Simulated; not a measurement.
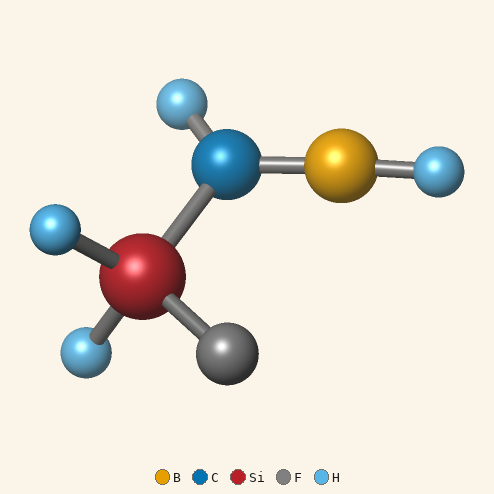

Computed geometry: PBE0-D4/def2-TZVP optimisation. No frequency run is at hand to confirm it as a minimum.

What is the molecular formula?

Answer. CH4BFSi, 8 atoms: 1 carbon, 4 hydrogen, 1 boron, 1 fluorine and 1 silicon.

Count the bonded pairs by element.

Answer. 2 Si–H, 1 C–B, 1 C–Si, 1 B–H, 1 C–H, 1 F–Si. Sticks follow a distance rule.

How many sets of symmetry-equivalent atoms are there?

Answer. 7: 1 B, 1 C, 1 Si, 1 F, 1 H, 1 H, 2 H.

Which point group does it belong to?

Answer. Cs.

More results for the same structure follow; atom numbers are the same in all pictures, views and colours differ.

## Geometry

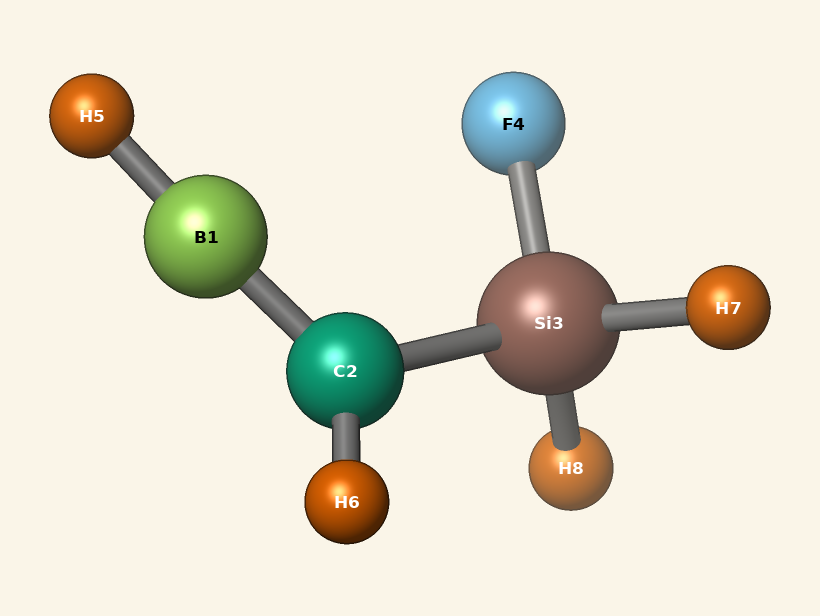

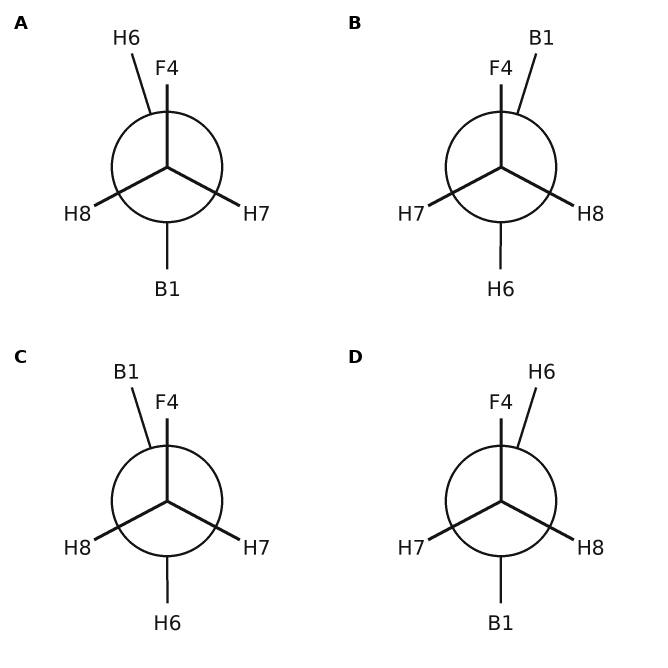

Atoms fade into the background with distance from the viewer. Bonds that would overlap in a projection are set slightly apart. No frequency run is at hand to confirm it as a minimum.

Which Newman projection shows the view along Si3–C2, with Si3 in front?

Answer. B. The torsion angle F4–Si3–C2–B1 is 0°, synperiplanar (eclipsed).

## Dipole moment

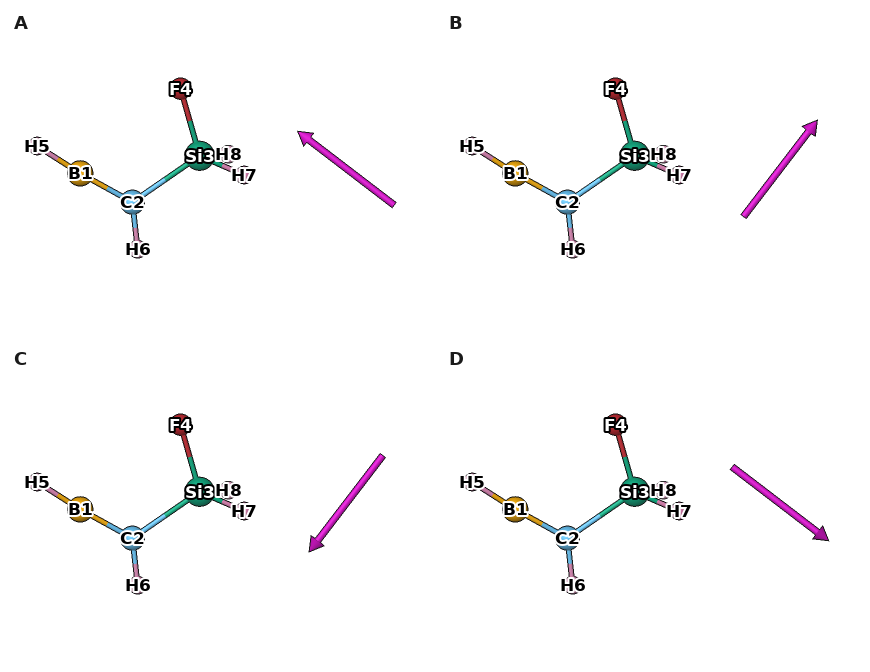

The same molecule four times, each with an arrow. No frequency run is at hand to confirm it as a minimum. Method: RKS PBE0-D4/def2-TZVP.

Which arrow points along the dipole moment, from the negative to the positive end?

Answer. C. The dipole moment is 1.70 D; it points from the side of F4 to the side of H6 (the outermost atoms at the two ends).

## Charges

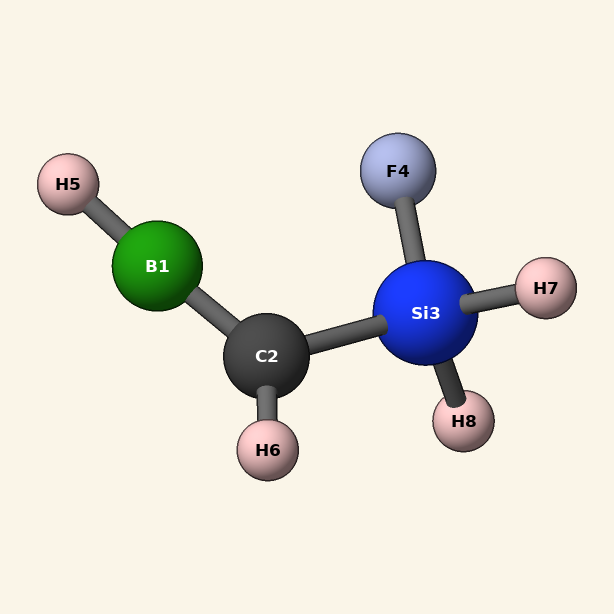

The questions are on Mulliken charges. No frequency run is at hand to confirm it as a minimum. Properties computed with RKS PBE0-D4/def2-TZVP.

Which atom carries the highest charge (most positive or least negative)?

Answer. Si3 (0.49 e).

And the lowest?

Answer. F4 (−0.32 e).

List the Mulliken charges.

```json
{"atom": "B1", "value (e)": "−0.08"}
{"atom": "C2", "value (e)": "−0.25"}
{"atom": "Si3", "value (e)": "0.49"}
{"atom": "F4", "value (e)": "−0.32"}
{"atom": "H5", "value (e)": "0.09"}
{"atom": "H6", "value (e)": "0.16"}
{"atom": "H7", "value (e)": "−0.04"}
{"atom": "H8", "value (e)": "−0.04"}
```

## Electronic properties

No frequency run is at hand to confirm it as a minimum. Method: RKS PBE0-D4/def2-TZVPP.

What is the dispersion correction?

Answer. −12.2 kJ/mol.

Estimate the HOMO energy (Kohn–Sham orbital).

Answer. −7.22 eV.

Estimate the HOMO–LUMO gap.

Answer. 5.57 eV.

Mulliken values depend strongly on the basis set and can even reverse the polarity of a bond.

Wall-clock times with 8 atoms in the input: PBE0-D4/def2-TZVPP, 2.8 s; PBE0-D4/def2-TZVP, 29 s. They ran on 2 threads of Arm Neoverse V1. Launch command: `dft run in.yaml --threads 2 --pin off --events-out ev --progress --plain --max-ram 4352MiB`. The times give a sense of scale, and aren't a controlled comparison. The hosts were shared, and the program was a development build.
